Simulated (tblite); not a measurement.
# C11H21FO2: the cost of one run

Computed with tblite 0.8.0 (tight binding) and PySCF 2.14.0 (DFT, with response routines of our own); each step states its level. Atoms count from 0 throughout.

## 1. The molecule as given

35 atoms, charge 0, multiplicity 1; geometry from: MMFF94s geometry.

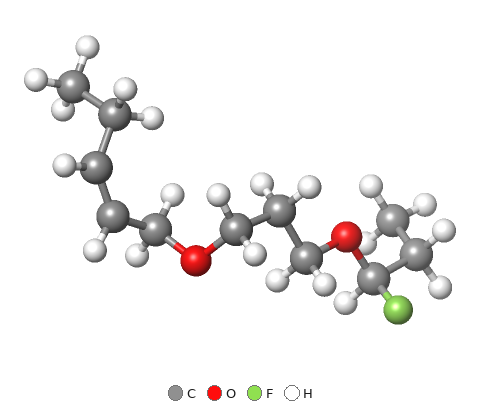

The starting geometry (carbon grey, oxygen red, fluorine green, hydrogen white).

## 2. GFN2-xTB relaxation, conformer 1

Job settings and geometry (Å):

```
{"job": {"xc": "GFN2-xTB", "basis": "xTB", "kind": "relax"}, "charge": 0, "multiplicity": 1}
C     -4.946700     1.603800     0.392500
C     -4.124600     0.359000     0.597800
C     -4.152800    -0.545900    -0.592300
C     -3.157200    -0.816900    -1.449200
C     -1.757000    -0.296000    -1.410600
O     -0.847000    -1.387300    -1.338000
C     -0.591900    -1.828200    -0.006000
C      0.487500    -0.989000     0.686100
C      1.802000    -1.012400    -0.086500
O      2.742100    -0.237500     0.651100
C      4.002700    -0.197300    -0.015500
F      4.470500    -1.472800    -0.080500
C      4.985000     0.636400     0.805600
C      4.577700     2.092800     0.895200
H     -6.003800     1.364800     0.184900
H     -4.573600     2.200600    -0.431400
H     -4.931900     2.237100     1.293600
H     -3.098900     0.636200     0.870100
H     -4.513400    -0.198000     1.473100
H     -5.117400    -1.022100    -0.774000
H     -3.363000    -1.507300    -2.254800
H     -1.568800     0.209800    -2.372200
H     -1.562800     0.450600    -0.621000
H     -1.521400    -1.845500     0.588500
H     -0.249100    -2.865200    -0.068400
H      0.141900     0.044500     0.797600
H      0.648400    -1.363000     1.700300
H      1.665500    -0.570400    -1.079900
H      2.160500    -2.037400    -0.193700
H      3.901800     0.196700    -1.024400
H      5.990900     0.565200     0.340500
H      5.071600     0.221000     1.808500
H      4.486400     2.546700    -0.096400
H      5.322200     2.658000     1.473700
H      3.613200     2.201100     1.404200
```

On the command line:

```
$ OMP_NUM_THREADS=1 python ens_run.py task.json out
```

One launch serves the whole session.

Q: Estimate the wall time of this first job on 1 thread of Intel Xeon 6985P-C at 2.30GHz, shared host.

About 3.6 s.
